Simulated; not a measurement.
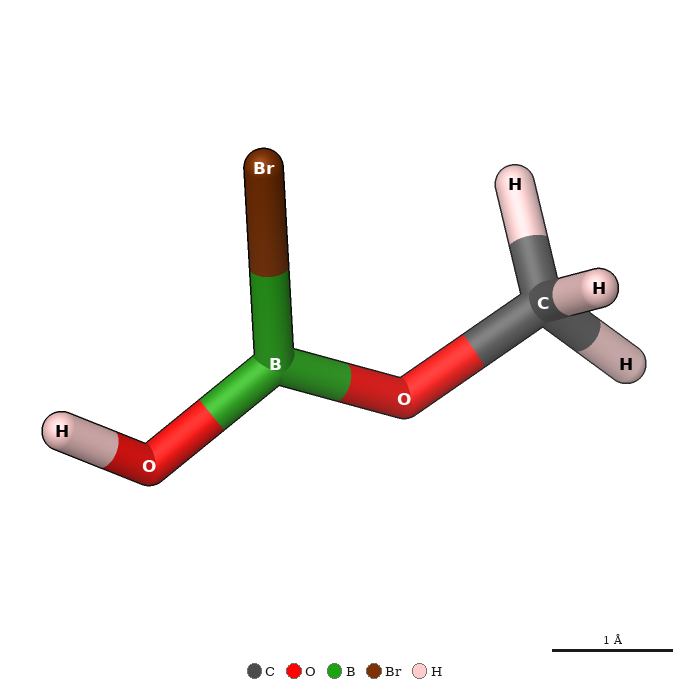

The structure as it stands in the input.

Input:

```yaml
crystal:
  periodic: [false, false, false]
  atoms:
    - {symbol: C, position_ang: [0.009251, -0.924857, -1.145878]}
    - {symbol: O, position_ang: [0.463839, -0.596181, 0.150923]}
    - {symbol: B, position_ang: [0.110979, 0.503103, 0.827211]}
    - {symbol: O, position_ang: [0.616567, 0.700887, 2.062908]}
    - {symbol: Br, position_ang: [-1.117248, 1.824419, 0.065770]}
    - {symbol: H, position_ang: [0.293931, -0.156061, -1.867481]}
    - {symbol: H, position_ang: [-1.076636, -1.040707, -1.162406]}
    - {symbol: H, position_ang: [0.477475, -1.869211, -1.420369]}
    - {symbol: H, position_ang: [0.310343, 1.512407, 2.472220]}
basis:
  gaussian: {orbitals: "6-31G*"}
magnetization: {spin_polarized: true, initial_magnetization: 0}
hamiltonian: {xc: {name: revPBE}}
md: {timestep: 2 fs, n_steps: 20, ensemble: nvt_langevin, temperature: 1500, initial_velocities: maxwell_boltzmann, friction: 0.01, seed: 858}
```

It was started with:

```sh
dft run in.yaml --threads 4 --pin off --events-out ev --progress --plain --max-ram 10444MiB
```

What the program printed (its end):

```
mean field -75904.54636744 eV, -2789.4406290541 hartree, gradient 2.2e-5 eV, S^2 0.000000; 1 other end points of the search recorded, 0 dependent functions left out
the calculation of the forces begins
reference -75904.54639943 eV, -2789.4406302298 hartree; 33, 33 occupied and 70, 70 virtual orbitals, 1112 factors
md step    20: t =    40.00 fs  T =   792.7 K  F+E_penalty+E_count = -75904.54636744 eV  E_kin = 0.922141 eV  (31 SCF iters)
Total energy: -75904.54639943 eV, -2789.4406302298 hartree
Atom 0 at    -0.424951    -0.887162    -1.090270 Å, force     2.829371    -0.547271    -1.425577 eV/Å
Atom 1 at     0.562182    -0.279338    -0.293503 Å, force     2.309130     0.554478     2.598117 eV/Å
Atom 2 at     0.365172     0.665045     0.697263 Å, force    -1.766643    -0.912015     1.414253 eV/Å
Atom 3 at     0.760248     0.536652     2.122456 Å, force    -1.097167     2.137503    -0.574660 eV/Å
Atom 4 at    -1.178355     1.809264    -0.042607 Å, force     0.368698     0.839920     1.053642 eV/Å
Atom 5 at    -0.556006    -0.313818    -1.978967 Å, force    -0.795290     0.899357    -0.917104 eV/Å
Atom 6 at    -1.257416    -1.073963    -0.526625 Å, force    -2.858891    -0.433055     1.314834 eV/Å
Atom 7 at     0.000491    -1.832108    -1.451512 Å, force     0.123774    -0.403491     0.176038 eV/Å
Atom 8 at     0.442639     1.244862     2.918864 Å, force     0.887018    -2.135427    -3.639544 eV/Å
Dipole moment:    -0.007249    -0.147376     0.151774 e Å
```

Self-consistency was reached.

Time and hardware: the run behind this (9 atoms in its input) needed 37 s on 4 threads of Arm Neoverse V1. The host was shared, and the program was a development build.
